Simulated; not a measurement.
**Geometry relaxation, with input and output: InCl2O**

The run: geometry relaxation of InCl2O, multiplicity 2. Method and program: B3LYP/def2-SVP, UKS, core potentials def2-SVP.

Figures and captions count atoms from 1; the log counts them from 0 in places.

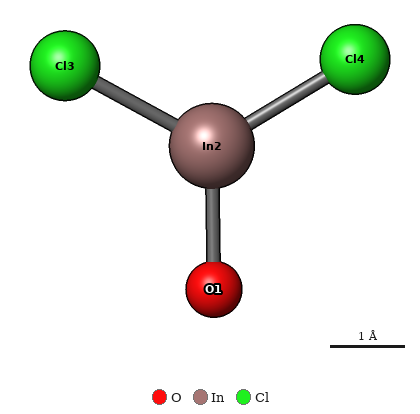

The structure as given in the input (ball-and-stick view, seen on its broad side; atoms are numbered from 1 in the order of the input). Sticks mark near contacts.

**The input**
```yaml
crystal:
  periodic: [false, false, false]
  atoms:
    - symbol: O
      position_ang: [-0.347800, 1.510200, -0.137200]
    - symbol: In
      position_ang: [-0.087900, -0.432900, -0.100800]
    - symbol: Cl
      position_ang: [1.722600, -1.320600, 1.019900]
    - symbol: Cl
      position_ang: [-1.580600, -1.801600, -1.170600]
basis:
  gaussian: {orbitals: def2-SVP}
magnetization: {spin_polarized: true, initial_magnetization: 1}
hamiltonian: {xc: {name: B3LYP}}
relax: {}
```

Command:
```bash
dft run molecule.yaml --threads 1 --pin off --max-ram 3480MiB --events-out events.jsonl --progress --plain --runs-dir runs
```

**Output**
```
The last accepted step is kept in runs//last_step.txt (removed where the run ends without a failure and the disk answers)
Functional definition: B3LYP
  name "B3LYP"
  parameter a0 = 0.2
  parameter ax = 0.72
  parameter ac = 0.81
  exchange = (1 - a0 - ax)*slater_x + ax*b88_x + a0*exact_x
  correlation = (1 - ac)*vwn_rpa_c + ac*lyp_c
839 factors; integrals over basis functions are off by at most 1.8e-4 eV
mean field evaluation 1: about -32241.9383 eV, gradient 5.3e1 eV
mean field evaluation 2: about -32026.1806 eV, gradient 1.4e2 eV
mean field evaluation 4: about -32258.9312 eV, gradient 1.0e1 eV
mean field evaluation 8: about -32259.4906 eV, gradient 1.1e-1 eV
mean field evaluation 16: about -32259.5097 eV, gradient 5.5e-4 eV
mean field evaluation 32: about -32259.4446 eV, gradient 2.5e-1 eV
mean field -32259.50967285 eV, -1185.5151141962 hartree, gradient 5.8e-6 eV, S^2 0.755260; 4 other end points of the search recorded, 0 dependent functions left out
the calculation of the forces begins
reference -32259.50991564 eV, -1185.5151231186 hartree; 32, 31 occupied and 44, 45 virtual orbitals, 839 factors
relax step   1: F+E_penalty+E_count = -32259.50967285 eV  Δ(F+E_penalty+E_count) = +0.000e0 eV  max|allowed force component| = 1.313e0 eV/Å  Δτ_max = 0.0000 Å  (89 SCF iters, accepted)
these checks for a lower state are left out or cut short: starts, cluster_reference, orbital_swaps, neighbouring_geometries, increment
839 factors; integrals over basis functions are off by at most 1.8e-4 eV
mean field -32259.57669249 eV, -1185.5175771225 hartree, gradient 3.8e-6 eV, S^2 0.756375; 0 other end points of the search recorded, 0 dependent functions left out
the calculation of the forces begins
reference -32259.57693647 eV, -1185.5175860886 hartree; 32, 31 occupied and 44, 45 virtual orbitals, 839 factors
relax step   2: F+E_penalty+E_count = -32259.57669249 eV  Δ(F+E_penalty+E_count) = -6.702e-2 eV  max|allowed force component| = 2.704e-1 eV/Å  Δτ_max = 0.0572 Å  (57 SCF iters, accepted)
these checks for a lower state are left out or cut short: starts, cluster_reference, orbital_swaps, neighbouring_geometries, increment
839 factors; integrals over basis functions are off by at most 1.8e-4 eV
mean field -32259.57829175 eV, -1185.5176358944 hartree, gradient 5.4e-6 eV, S^2 0.756490; 0 other end points of the search recorded, 0 dependent functions left out
the calculation of the forces begins
reference -32259.57853551 eV, -1185.5176448523 hartree; 32, 31 occupied and 44, 45 virtual orbitals, 839 factors
relax step   3: F+E_penalty+E_count = -32259.57829175 eV  Δ(F+E_penalty+E_count) = -1.599e-3 eV  max|allowed force component| = 1.997e-2 eV/Å  Δτ_max = 0.0060 Å  (59 SCF iters, accepted)
these checks for a lower state are left out or cut short: starts, cluster_reference, orbital_swaps, neighbouring_geometries, increment
839 factors; integrals over basis functions are off by at most 1.8e-4 eV
mean field evaluation 64: about -32259.5782 eV, gradient 1.7e-1 eV
mean field -32259.57831644 eV, -1185.5176368016 hartree, gradient 8.4e-6 eV, S^2 0.756503; 0 other end points of the search recorded, 0 dependent functions left out
the calculation of the forces begins
reference -32259.57856021 eV, -1185.5176457601 hartree; 32, 31 occupied and 44, 45 virtual orbitals, 839 factors
relax step   4: F+E_penalty+E_count = -32259.57831644 eV  Δ(F+E_penalty+E_count) = -2.469e-5 eV  max|allowed force component| = 3.939e-3 eV/Å  Δτ_max = 0.0049 Å  (64 SCF iters, accepted)
839 factors; integrals over basis functions are off by at most 1.8e-4 eV
mean field evaluation 96: about -32259.5783 eV, gradient 7.7e-6 eV
```

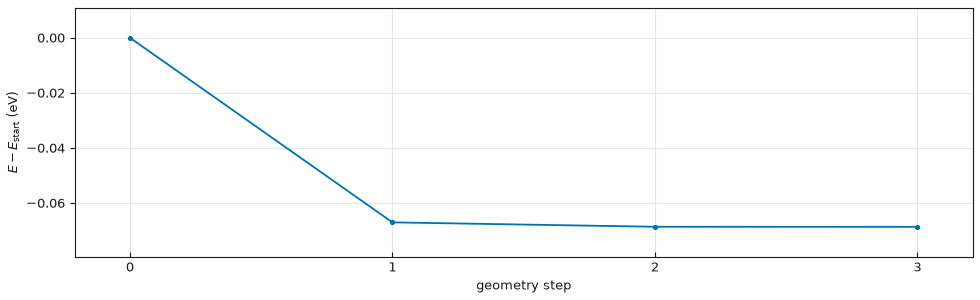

Progress of the relaxation, step by step (the first geometry is step 0 here and step 1 in the log).

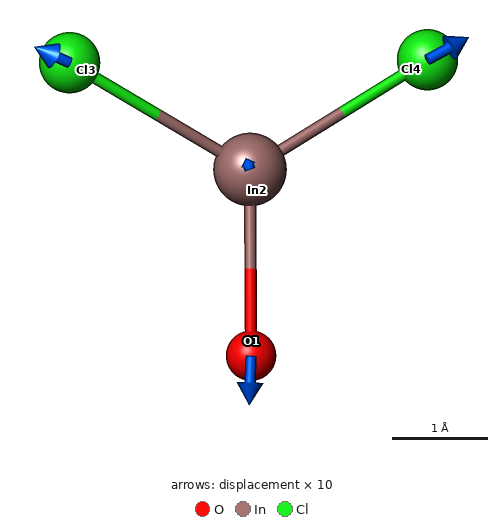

The starting structure with the displacements as blue arrows, magnified 10 times (ball-and-stick view, seen at a tilt). The two geometries are laid on each other by the best rigid fit. After 3 geometry steps the energy has fallen by 0.069 eV. The largest force component goes from 1.3 to 0.0039 eV/Å. The atom that moves furthest after the best rigid fit is O1 (0.053 Å). By element the largest moves are O 0.053 Å, Cl 0.052 Å, In 0.013 Å. Among the contacts that change: O1–In2 1.961 → 2.026 Å, In2–Cl4 2.290 → 2.340 Å, In2–Cl3 2.307 → 2.340 Å. (Atoms are counted from 1 in the order of the input.)

```
mean field -32259.57831644 eV, -1185.5176368016 hartree, gradient 8.4e-6 eV, S^2 0.756503; 5 other end points of the search recorded, 0 dependent functions left out
the calculation of the forces begins
reference -32259.57856021 eV, -1185.5176457601 hartree; 32, 31 occupied and 44, 45 virtual orbitals, 839 factors
Total energy: -32259.57856021 eV, -1185.5176457601 hartree
Atom 0 at    -0.352872     1.562648    -0.136705 Å, force     0.000051    -0.000988    -0.000130 eV/Å
Atom 1 at    -0.082457    -0.444393    -0.098566 Å, force    -0.000727     0.003939     0.000060 eV/Å
Atom 2 at     1.757737    -1.332695     1.042183 Å, force    -0.000013    -0.001670    -0.000208 eV/Å
Atom 3 at    -1.616108    -1.830460    -1.195612 Å, force     0.000689    -0.001281     0.000278 eV/Å
Dipole moment:     0.005771    -0.043324     0.000663 e Å
```

**Trajectory as extended XYZ (Å, eV, eV/Å), 4 frames, from step=1 to step=4**
```
4
Properties=species:S:1:pos:R:3:forces:R:3 step=1 energy=-32259.50967
O    -0.3478    1.5102   -0.1372   -0.1727   1.3130  -0.0222
In   -0.0879   -0.4329   -0.1008    0.2759  -0.6391   0.1356
Cl    1.7226   -1.3206    1.0199    0.4192  -0.1990   0.2604
Cl   -1.5806   -1.8016   -1.1706   -0.5225  -0.4749  -0.3737
4
Properties=species:S:1:pos:R:3:forces:R:3 step=2 energy=-32259.57669
O    -0.3502    1.5626   -0.1351   -0.0241   0.1586  -0.0046
In   -0.0850   -0.4357   -0.0994    0.0308  -0.2704   0.0010
Cl    1.7588   -1.3349    1.0426   -0.0783   0.0401  -0.0482
Cl   -1.6172   -1.8369   -1.1969    0.0716   0.0717   0.0519
4
Properties=species:S:1:pos:R:3:forces:R:3 step=3 energy=-32259.57829
O    -0.3523    1.5655   -0.1362   -0.0025   0.0098  -0.0009
In   -0.0836   -0.4410   -0.0989    0.0052  -0.0200   0.0019
Cl    1.7552   -1.3355    1.0403   -0.0023   0.0047  -0.0011
Cl   -1.6130   -1.8339   -1.1939   -0.0004   0.0055   0.0002
4
Properties=species:S:1:pos:R:3:forces:R:3 step=4 energy=-32259.57832
O    -0.3529    1.5626   -0.1367    0.0001  -0.0010  -0.0001
In   -0.0825   -0.4444   -0.0986   -0.0007   0.0039   0.0001
Cl    1.7577   -1.3327    1.0422    0.0000  -0.0017  -0.0002
Cl   -1.6161   -1.8305   -1.1956    0.0007  -0.0013   0.0003
```

**Key numbers**

| quantity | value |
| --- | --- |
| outcome | converged |
| total energy | −1185.517646 hartree |
| basis functions | 76 |
| largest force | 0.004 eV/Å |
| ⟨S²⟩ | 0.757 |
| SCF solution under orbital rotations | stable |
| dipole moment | 0.21 D |
| hardware | 1 thread of Arm Neoverse V1, 24 GiB of memory available, shared host |
| wall time | 55 s |
| peak memory | 0.25 GiB |
